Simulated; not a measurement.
# Minibands of CdI2/GeI2 superlattices

Aim: gap, minibands and decay constants of CdI2/GeI2 superlattices of several periods. The crystals are CdI2 1T layers and GeI2 1T layers, on a common net of side 4.25 Å (-0.7 % and +0.0 % against typed lattice constants near PBE's). Layer spacings come from each crystal relaxed along the normal on that net, and the joins take the mean spacing. The stacks are then relaxed. The first steps treat the bulk crystals alone.

Calculated with an electronic-structure code; PBE+D3(BJ) DFT, plane waves, PAW files, in the first sound run; inputs show where later runs differ.

## (1) The structure

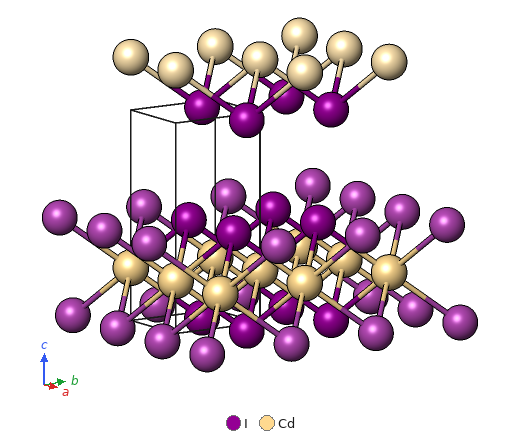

The starting structure, seen slightly off an axis (iodine purple, cadmium orange). 2×2×1 cells are drawn. Some periodic images of atoms are drawn too.

## (2) Relaxing along the normal, strain -0.007, crystal CdI2 1T layers

The crystal is held to the common net and relaxed along the normal.

input.yaml reads:

```yaml
crystal:
  lattice:
    - [4.25, 0.0, 0.0]
    - [-2.125, 3.6806079661, 0.0]
    - [0.0, 0.0, 6.86]
  atoms:
    - { symbol: I, position: [0.3333333333, 0.6666666667, 0.0] }
    - { symbol: Cd, position: [0.0, 0.0, 0.250728863] }
    - { symbol: I, position: [0.6666666667, 0.3333333333, 0.5014577259] }
kpoints:
  mp_grid: { grid: [6, 6, 4] }
scf:
  occupations: { method: fixed }
  max_iter: 120
hamiltonian:
  xc: pbe
  dispersion: d3bj
output: {}
relax:
  f_tol: 0.01
  max_steps: 40
  cell: { fix: [a, b, angles] }
```

Command:

```console
$ dft run input.yaml --threads 4 --pin off --max-ram 10240MiB --backend cpu --events-out ev --progress --plain --runs-dir out
```

Numbers of over 12 decimals in the logs are rounded to 6 here.

The program printed:

```text
Engine: dft, aarch64-unknown-linux-gnu
Pseudopotentials: kind: paw
Pseudopotential: I, paw, valence charge 17, recommended cutoff 420 eV (normal), I.paw
Pseudopotential: Cd, paw, valence charge 20, recommended cutoff 420 eV (normal), Cd.paw
Functional definition: PBE
  parameter kappa = 0.804
  parameter beta = 0.066725
  exchange = pbe_x(kappa = kappa, mu = beta*pi^2/3)
  correlation = pbe_c(beta = beta)
Crystal: 3 atoms, lattice volume = 107.308 Å³
Basis set: ecut = 420 eV, 2081 PW (Γ), exchange–correlation on 60×60×96 points (8 copies of the dense FFT grid, shifted against one another)
Bands: 33, of which v1, the nominal top of the filled ones, is band 27 counted from 1 (26 counted from 0)
Symmetry: 12 space group operations
Space group: P-3m1 (ITA 164), of the structure as read, at distance tolerance 4.8e-5 Å
k-points: 24 of 144
Non-local potential: I, projectors of the file, l = 0: 2, l = 1: 2, l = 2: 2, l = 3: 2
Non-local potential: Cd, projectors of the file, l = 0: 3, l = 1: 2, l = 2: 2, l = 3: 1
PAW form: soft (Blöchl's): semilocal exchange-correlation on the pseudo side does not see the compensation charge
PAW one-centre angular grid: I, 590 points (default); XC on 64 Gauss nodes
PAW one-centre angular grid: Cd, 590 points (default); XC on 64 Gauss nodes
Initial density: superposition of atomic densities (neutral atoms: chi_scale 0, normalization atom), corrected by the library's trained network
Initial wavefunctions: pseudopotential atomic-orbital guess
Functional: x = pbe(κ = 0.804, μ = 0.219515), c = pbe(β = 0.066725)
SCF iter   1: F=—  HF=-23282.987738 eV  |F-HF|=—  |Δ(HF+E_count)|=         —  Δρ=5.90e-4  dr2=3.93e-4  ethr=1.77e-3  ⟨swp⟩=5.2  Hψ=2794  notcnv=0  defer=83
preconditioner: auto → Resta (q_TF=auto, 2.433 Å⁻¹)  ε∞=3.5  [insulator: Δε(μ)=2.372 eV  Ē_g=11.578 eV  n_scr=22 (ndim 8)  ℏωp=18.3 eV  f_vac=0.131  ε∞_Penn≈3.5]
SCF iter   2: F=—  HF=-23282.987990 eV  |F-HF|=—  |Δ(HF+E_count)|=   2.52e-4  Δρ=3.88e-4  dr2=3.68e-4  ethr=7.28e-7  ⟨swp⟩=3.0  Hψ=1919  notcnv=0  defer=94
SCF iter   3: F=—  HF=-23282.988054 eV  |F-HF|=—  |Δ(HF+E_count)|=   6.42e-5  Δρ=1.78e-4  dr2=3.24e-5  ethr=6.82e-7  ⟨swp⟩=2.0  Hψ=950  notcnv=0  defer=69
automatic band count: iteration 3 solves 32 bands in place of 33: the levels show a gap, and the empty bands left out lie too high to hold charge; the band table lists the bands solved (type scf.n_extra_bands for more)
SCF iter   4: F=—  HF=-23282.988072 eV  |F-HF|=—  |Δ(HF+E_count)|=   1.81e-5  Δρ=5.94e-5  dr2=5.57e-6  ethr=6.00e-8  ⟨swp⟩=2.0  Hψ=1214  notcnv=0  defer=67
SCF iter   5: F=—  HF=-23282.988079 eV  |F-HF|=—  |Δ(HF+E_count)|=   7.35e-6  Δρ=2.16e-5  dr2=1.21e-6  ethr=1.03e-8  ⟨swp⟩=2.0  Hψ=1215  notcnv=0  defer=68
SCF iter   6: F=—  HF=-23282.988080 eV  |F-HF|=—  |Δ(HF+E_count)|=   1.17e-6  Δρ=1.28e-5  dr2=3.01e-7  ethr=2.23e-9  ⟨swp⟩=2.0  Hψ=1005  notcnv=0  defer=68
SCF iter   7: F=-23282.988080 eV  HF=-23282.988081 eV  |F-HF|=6.24e-8  |Δ(HF+E_count)|=   8.34e-8  Δρ=5.29e-6  dr2=9.34e-8  ethr=1.85e-10  ⟨swp⟩=4.8  Hψ=2519  notcnv=0
SCF 1 converged in 7 iterations: F = -23282.988080 eV  dr2 = 9.34e-8
  greatest PAW one-centre occupation: 1.000 electrons in one spin orbital (limit 2), on the Cd atom at site 1 (counted from 0), in its partial waves of l = 0
relax step   1: F+E_penalty+E_count = -23282.98808049 eV  Δ(F+E_penalty+E_count) = +0.000e0 eV  max|allowed force component| = 4.950e-2 eV/Å  Δτ_max = 0.0000 Å  P = +0.011 GPa  Ω = 107.308 Å³  fix = [a, b, alpha, beta, gamma]  reactions: a -0.013, b -0.013 GPa  (7 SCF iters, dr2 threshold 1.00e-7 eV, accepted)
Crystal: 3 atoms, lattice volume = 106.735 Å³
Basis set: ecut = 420 eV, 2069 PW (Γ), exchange–correlation on 60×60×96 points (8 copies of the dense FFT grid, shifted against one another)
Initial density: handed on by an earlier stage of this run
Initial wavefunctions: those handed on with the density
iter 1 solved again at ethr=6.64e-6 eV; its pass at ethr=3.10e-3 eV (dr2=3.58e-3 eV) is discarded
SCF iter   1: F=—  HF=-23282.989554 eV  |F-HF|=—  |Δ(HF+E_count)|=         —  Δρ=1.45e-3  dr2=4.17e-3  ethr=6.64e-6  ⟨swp⟩=2.4  Hψ=3269  notcnv=0  defer=46
automatic band count: iteration 1 solves 31 bands in place of 33: the levels show a gap, and the empty bands left out lie too high to hold charge; the band table lists the bands solved (type scf.n_extra_bands for more)
preconditioner: auto → Resta (q_TF=auto, 2.435 Å⁻¹)  ε∞=3.9  [insulator: Δε(μ)=2.325 eV  Ē_g=10.727 eV  n_scr=22 (ndim 8)  ℏωp=18.3 eV  f_vac=0.124  ε∞_Penn≈3.9]
SCF iter   2: F=—  HF=-23282.988521 eV  |F-HF|=—  |Δ(HF+E_count)|=   1.03e-3  Δρ=5.23e-4  dr2=3.23e-4  ethr=6.64e-6  ⟨swp⟩=2.9  Hψ=1279  notcnv=0  defer=45
SCF iter   3: F=—  HF=-23282.988453 eV  |F-HF|=—  |Δ(HF+E_count)|=   6.79e-5  Δρ=2.06e-4  dr2=2.82e-5  ethr=5.97e-7  ⟨swp⟩=2.0  Hψ=1225  notcnv=0  defer=44
SCF iter   4: F=—  HF=-23282.988445 eV  |F-HF|=—  |Δ(HF+E_count)|=   8.05e-6  Δρ=5.01e-5  dr2=2.81e-6  ethr=5.23e-8  ⟨swp⟩=2.0  Hψ=1104  notcnv=0  defer=43
SCF iter   5: F=—  HF=-23282.988445 eV  |F-HF|=—  |Δ(HF+E_count)|=   4.49e-7  Δρ=1.79e-5  dr2=3.83e-7  ethr=5.20e-9  ⟨swp⟩=2.0  Hψ=1360  notcnv=0  defer=43
SCF iter   6: F=-23282.988446 eV  HF=-23282.988446 eV  |F-HF|=3.64e-8  |Δ(HF+E_count)|=   3.03e-7  Δρ=7.98e-6  dr2=6.07e-8  ethr=2.84e-10  ⟨swp⟩=5.0  Hψ=2502  notcnv=0
SCF 2 converged in 6 iterations: F = -23282.988446 eV  dr2 = 6.07e-8
relax step   2: F+E_penalty+E_count = -23282.98844575 eV  Δ(F+E_penalty+E_count) = -3.653e-4 eV  max|allowed force component| = 5.137e-2 eV/Å  Δτ_max = 0.0255 Å  P = -0.216 GPa  Ω = 106.735 Å³  energy of the carried Pulay correction = +9.841e-5 eV  fix = [a, b, alpha, beta, gamma]  reactions: a -0.207, b -0.207 GPa  (6 SCF iters, dr2 threshold 1.53e-7 eV, accepted)
Crystal: 3 atoms, lattice volume = 106.799 Å³
iter 1 solved again at ethr=7.67e-7 eV; its pass at ethr=3.10e-3 eV (dr2=4.14e-4 eV) is discarded
SCF iter   1: F=—  HF=-23282.989026 eV  |F-HF|=—  |Δ(HF+E_count)|=         —  Δρ=4.98e-4  dr2=4.65e-4  ethr=7.67e-7  ⟨swp⟩=2.8  Hψ=2800  notcnv=0  defer=45
automatic band count: iteration 1 solves 31 bands in place of 33: the levels show a gap, and the empty bands left out lie too high to hold charge; the band table lists the bands solved (type scf.n_extra_bands for more)
preconditioner: auto → Resta (q_TF=auto, 2.435 Å⁻¹)  ε∞=3.9  [insulator: Δε(μ)=2.353 eV  Ē_g=10.733 eV  n_scr=22 (ndim 8)  ℏωp=18.3 eV  f_vac=0.127  ε∞_Penn≈3.9]
SCF iter   2: F=—  HF=-23282.988912 eV  |F-HF|=—  |Δ(HF+E_count)|=   1.14e-4  Δρ=1.93e-4  dr2=4.35e-5  ethr=7.67e-7  ⟨swp⟩=2.0  Hψ=1225  notcnv=0  defer=45
SCF iter   3: F=—  HF=-23282.988899 eV  |F-HF|=—  |Δ(HF+E_count)|=   1.28e-5  Δρ=7.31e-5  dr2=3.91e-6  ethr=8.05e-8  ⟨swp⟩=2.0  Hψ=1200  notcnv=0  defer=45
SCF iter   4: F=—  HF=-23282.988899 eV  |F-HF|=—  |Δ(HF+E_count)|=   3.14e-7  Δρ=1.67e-5  dr2=3.36e-7  ethr=7.25e-9  ⟨swp⟩=2.0  Hψ=1065  notcnv=0  defer=45
SCF iter   5: F=-23282.988899 eV  HF=-23282.988899 eV  |F-HF|=2.18e-8  |Δ(HF+E_count)|=   4.71e-8  Δρ=6.88e-6  dr2=5.43e-8  ethr=3.05e-10  ⟨swp⟩=5.0  Hψ=2617  notcnv=0
SCF 3 converged in 5 iterations: F = -23282.988899 eV  dr2 = 5.43e-8
relax step   3: F+E_penalty+E_count = -23282.98889948 eV  Δ(F+E_penalty+E_count) = -4.537e-4 eV  max|allowed force component| = 4.214e-3 eV/Å  Δτ_max = 0.0094 Å  P = -0.089 GPa  Ω = 106.799 Å³  energy of the carried Pulay correction = +8.754e-5 eV  fix = [a, b, alpha, beta, gamma]  reactions: a -0.104, b -0.104 GPa  (5 SCF iters, dr2 threshold 1.65e-7 eV, accepted)
[...]
relax step   4: F+E_penalty+E_count = -23282.98894411 eV  Δ(F+E_penalty+E_count) = -4.462e-5 eV  max|allowed force component| = 4.624e-4 eV/Å  Δτ_max = 0.0007 Å  P = -0.065 GPa  Ω = 106.687 Å³  energy of the carried Pulay correction = +1.068e-4 eV  fix = [a, b, alpha, beta, gamma]  reactions: a -0.086, b -0.086 GPa  (5 SCF iters, dr2 threshold 8.82e-9 eV, accepted)
Initial wavefunctions: pseudopotential atomic-orbital guess (no wavefunctions were taken with the density)
iter 1 solved again at ethr=4.23e-7 eV; its pass at ethr=3.10e-3 eV (dr2=2.28e-4 eV) is discarded
SCF iter   1: F=—  HF=-23282.988848 eV  |F-HF|=—  |Δ(HF+E_count)|=         —  Δρ=9.88e-6  dr2=2.11e-8  ethr=4.23e-7  ⟨swp⟩=3.2  Hψ=4683  notcnv=0  defer=95
eigensolver tolerance schedule: the retry pair's looser diagonalisation over-reported the residual by 10807.63 of it (diagonalisation noise at an unbounded share of the residual, at the tolerance the schedule requests for it); recorded, not acted on — ethr = c·dr2/N_el stays at c = 1.0e-1
preconditioner: auto → Resta (q_TF=auto, 2.436 Å⁻¹)  ε∞=3.5  [insulator: Δε(μ)=2.356 eV  Ē_g=11.570 eV  n_scr=22 (ndim 8)  ℏωp=18.3 eV  f_vac=0.127  ε∞_Penn≈3.5]
SCF iter   2: F=—  HF=-23282.988846 eV  |F-HF|=—  |Δ(HF+E_count)|=   2.19e-6  Δρ=4.58e-6  dr2=5.05e-9  ethr=3.91e-11  ⟨swp⟩=3.3  Hψ=1597  notcnv=0  defer=91
SCF iter   3: F=—  HF=-23282.988846 eV  |F-HF|=—  |Δ(HF+E_count)|=   4.60e-9  Δρ=1.56e-6  dr2=5.64e-10  ethr=9.35e-12  ⟨swp⟩=2.0  Hψ=926  notcnv=0  defer=91
SCF iter   4: F=—  HF=-23282.988846 eV  |F-HF|=—  |Δ(HF+E_count)|=  7.82e-10  Δρ=1.53e-7  dr2=3.36e-11  ethr=1.04e-12  ⟨swp⟩=2.0  Hψ=1320  notcnv=0  defer=91
SCF iter   5: F=-23282.988846 eV  HF=-23282.988846 eV  |F-HF|=3.64e-12  |Δ(HF+E_count)|=  4.37e-11  Δρ=6.48e-8  dr2=7.34e-12  ethr=1.00e-12  ⟨swp⟩=6.0  Hψ=3270  notcnv=0
SCF 5 converged in 5 iterations: F = -23282.988846 eV  dr2 = 7.34e-12
relax step   5: F+E_penalty+E_count = -23282.98884575 eV  Δ(F+E_penalty+E_count) = +9.836e-5 eV  max|allowed force component| = 4.587e-4 eV/Å  Δτ_max = 0.0000 Å  P = -0.065 GPa  Ω = 106.687 Å³  fix = [a, b, alpha, beta, gamma]  reactions: a -0.086, b -0.086 GPa  stress off target by 2.23e-2 GPa on what of the cell is left free  SCF on the basis re-selected at this cell (its energy is not comparable with the rows above)  (5 SCF iters)
basis re-selected at this cell: Δ(F+E_penalty+E_count) = +9.836e-5 eV, ΔP = +0.000 GPa vs the last step (what re-selecting the basis moved, of the pressure what is left beyond the Pulay correction that the steps carried, after the strain that the cell walked since its last selection, with what the two solves' SCF thresholds leave and, on support functions, any second-order correction that the steps lacked; it is no m [...]
SCF converged after 5 iterations
Free energy (F): -23282.988846 eV
Harris-Foulkes:  -23282.988846 eV  (|F-HF|=3.64e-12)
Internal energy: -23282.988846 eV  (E = F + TS)
E sigma→0 (E₀):  -23282.988846 eV
Fermi energy:    6.274407 eV
--- Per-component energies (eV) ---
  E_band       = -1254.605687
  E_kinetic    = 882.134959
  E_local      = -8279.196581  (includes V_loc(G=0)·N_el)
  E_nonlocal   = -147.362378
  E_hartree    = 4070.986153
  E_xc         = -432.168597
  E_vxc        = -477.869150  (∫ρ·V_xc dr)
  E_paw        = -13716.452387  (= ΣΔE_a)
  E_vpaw       = -1374.284699  (= ΣTr[D̂ρ^β])
  E_aug_tail   = 0.000018  (compensation charges beyond the density's cutoff)
  E_ewald      = -5659.929435
  E_disp       = -1.000598  (pairwise vdW)
  E_smearing   = -0.000000  (= −TS)
  E_closure    = -0.000000  (closes the sum)
  Σ components = -23282.988846   (vs F -23282.988846, Δ=0.00e0)
--- Forces (eV/Å), atoms counted from 1 ---
  atom   1  I      0.00000000     0.00000000     0.00045868
  atom   2  Cd     0.00000000     0.00000000     0.00000000
  atom   3  I      0.00000000    -0.00000000    -0.00045868
  max |Σ_I F_I| component: 4.63e-18 eV/Å
--- Stress (GPa, compression-positive) ---
       -0.085893       0.000000      -0.000000
       -0.000000      -0.085893       0.000000
       -0.000000       0.000000      -0.022340
  P = ⅓ Tr σ = -0.0647 GPa (-0.647 kbar)
--- Relaxed structure (4 steps of the walk, 4 accepted, 1 SCFs on fresh bases) ---
  F+E_penalty+E_count = -23282.98884575 eV   max|allowed force component| = 4.587e-4 eV/Å   (the final SCF, on the basis selected at the relaxed cell)
  cell:  # Å, volume = 106.6870 Å³
    - [4.250000, 0, 0]
    - [-2.125000, 3.680608, 0]
    - [0, 0, 6.820290]
  atoms:
    - { symbol: I, position: [0.333333, 0.666667, -0.00245078] }
    - { symbol: Cd, position: [0, 0, 0.250729] }
    - { symbol: I, position: [0.666667, 0.333333, 0.503909] }
```

Wall time 8.4 s (4 threads of Arm Neoverse N1, shared host); peak memory 0.45 GiB; 30 s of CPU time.

Step by step:

```
step  energy less that of the first step (eV)  largest force component (eV/Å)  pressure (GPa)  volume (Å³)
   1                                   0.0000                          0.0495            0.01       107.31
   2                                  -0.0004                          0.0514           -0.22       106.74
   3                                  -0.0008                          0.0042           -0.09       106.80
   4                                  -0.0009                          0.0005           -0.07       106.69
  5*                                  -0.0008                          0.0005           -0.06       106.69
```

Relaxation steps marked * repeat the geometry before them on a plane-wave basis chosen anew for their cell, so energy and pressure can jump there.

The run keeps the 12 symmetry operations that it works with, so distortions that break them were not tested.

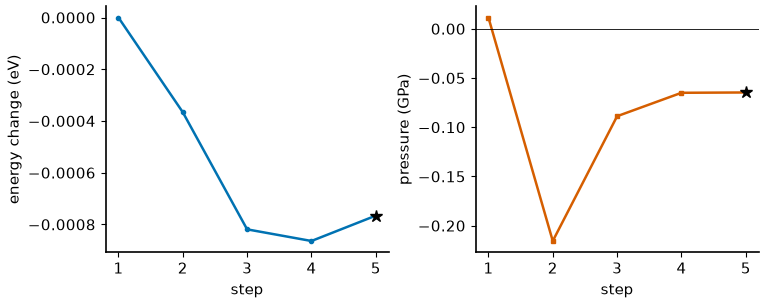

Energy and pressure along the relaxation. Stars mark steps on a basis chosen anew.

```
conventional cell, symmetrised  before  after  change
                         a (Å)   4.250  4.250  +0.0 %
                         b (Å)   4.250  4.250  +0.0 %
                         c (Å)   6.860  6.820  -0.6 %
              volume (Å³/atom)   35.77  35.56  -0.6 %
```

The atoms that moved most (Å, as changes of fractional coordinates times the final cell):

```
atom     dx     dy      dz  length
  I1  0.000  0.000  -0.017   0.017
  I3  0.000  0.000   0.017   0.017
```

Final coordinates:

```cif
data_structure
_symmetry_space_group_name_H-M 'P 1'
_symmetry_Int_Tables_number 1
_cell_length_a 4.2500
_cell_length_b 4.2500
_cell_length_c 6.8203
_cell_angle_alpha 90.000
_cell_angle_beta 90.000
_cell_angle_gamma 120.000
_cell_volume 106.69
loop_
_atom_site_label
_atom_site_type_symbol
_atom_site_fract_x
_atom_site_fract_y
_atom_site_fract_z
_atom_site_occupancy
I1 I 0.33333 0.66667 0.99755 1
Cd2 Cd 0.00000 0.00000 0.25073 1
I3 I 0.66667 0.33333 0.50391 1
```

This step gave:

| Item | Value |
| --- | --- |
| free energy | -23282.9888 eV |
| Fermi energy | 6.274 eV |
| pressure | -0.06471 GPa |

The relaxation ends with a largest force component of 4.6e-4 eV/Å.

## (3) Band edges, strain -0.007, crystal CdI2 1T layers

This step: PBE DFT, plane waves, PAW files.

The band edges of this cell are searched, off the mesh as well.

input.yaml reads:

```yaml
crystal:
  lattice:
    - [4.25, 0.0, 0.0]
    - [-2.125, 3.6806079661, 0.0]
    - [0.0, 0.0, 6.8202900353]
  atoms:
    - { symbol: I, position: [0.3333333333, 0.6666666667, -0.0024507837] }
    - { symbol: Cd, position: [0.0, 0.0, 0.250728863] }
    - { symbol: I, position: [0.6666666667, 0.3333333333, 0.5039085096] }
kpoints:
  mp_grid: { grid: [8, 8, 4] }
  band_path: { path: [VBM, CBM], npoints: 24 }
scf:
  occupations: { method: fixed }
  max_iter: 120
hamiltonian:
  xc: pbe
output:
  eigenvalues: true
checkpoint:
  write: CdI2.run
  compress: false
  write_wavefunctions: false
```

The program printed:

```text
[...]
Crystal: 3 atoms, lattice volume = 106.687 Å³
Basis set: ecut = 420 eV, 2069 PW (Γ)
Bands: 33, of which v1, the nominal top of the filled ones, is band 27 counted from 1 (26 counted from 0)
Symmetry: 12 space group operations
[...]
k-points: 35 of 256
[...]
SCF iter   1: F=—  HF=-23281.989087 eV  |F-HF|=—  |Δ(HF+E_count)|=         —  Δρ=5.95e-4  dr2=3.72e-4  ethr=1.77e-3  ⟨swp⟩=5.1  Hψ=4070  notcnv=0  defer=127
[...]
SCF iter   7: F=-23281.989467 eV  HF=-23281.989468 eV  |F-HF|=5.29e-8  |Δ(HF+E_count)|=   5.67e-8  Δρ=5.18e-6  dr2=8.17e-8  ethr=1.85e-10  ⟨swp⟩=11.6  Hψ=5488  notcnv=0
SCF 1 converged in 7 iterations: F = -23281.989467 eV  dr2 = 8.17e-8
[...]
NSCF: frozen V_eff on 34 k-points
[...]
SCF converged after 7 iterations
Free energy (F): -23281.989467 eV
[...]
Internal energy: -23281.989467 eV  (E = F + TS)
E sigma→0 (E₀):  -23281.989467 eV
Fermi energy:    6.290489 eV
[...]
--- Band table (eV; the first three rows and the last of 35) ---
  k-point 0: bands = [... 23 lower, 5.9818, 6.1055, 6.1055, 6.1660, 8.7157, 10.7502, 12.6424, 12.6424, ... 2 higher]
  k-point 1: bands = [... 23 lower, 5.8907, 5.8907, 6.2094, 6.2094, 9.3455, 10.7866, 12.5244, 12.5244, ... 2 higher]
  k-point 2: bands = [... 23 lower, 5.8391, 5.8391, 6.2738, 6.2738, 9.8924, 10.7922, 12.4175, 12.4175, ... 2 higher]
  k-point 34: bands = [... 23 lower, 3.8121, 4.2050, 5.9672, 6.0414, 9.5803, 11.7164, 11.9367, 13.3233, ... 2 higher]
```

Elapsed: 14 s, on 4 threads; peak memory 0.42 GiB.

Reading the cycles: dr2 is the Hartree energy of the density residual (eV), the measure of convergence; HF is the Harris–Foulkes estimate of the energy, which meets the free energy F at convergence.

This step gave:

```yaml
free_energy: -23281.9895 eV
fermi_energy: 6.290 eV
gap_on_the_k_mesh: 2.339 eV
gap_on_path: 2.294 eV, by band count; negative where bands overlap
edge_places_on_path: 0, 0.7598 1/A along the path
```

The electronic bands at the labelled points (eV, zero at the Fermi level (highest filled level under fixed occupations); v1 is the highest filled band, c1 the lowest empty one):

```
point     v4     v3     v2     v1    c1    c2    c3    c4
  VBM  -0.78  -0.67  -0.23   0.00  3.30  4.98  5.93  6.37
  CBM  -1.35  -1.32  -0.58  -0.42  2.30  5.06  6.12  6.71
```

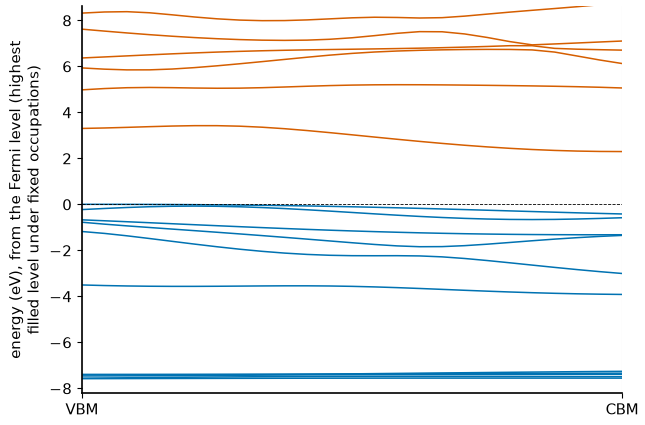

Electronic bands along the path; lines of filled and empty bands in two colours.

The searched edges give 2.29 eV, under the 2.34 eV of the mesh, which misses an edge.

(Part 1 of 4 ends here.)

[Logs are printed without paths, hosts, clocks, repeated set-up lines and the standing remarks that a program may print on its own settings, such as how far it seeks lower states.]

[Hosts, paths, dates, database ids (printed as entryN), source tags and the programs' standing remarks are cut or masked in the printed files.]
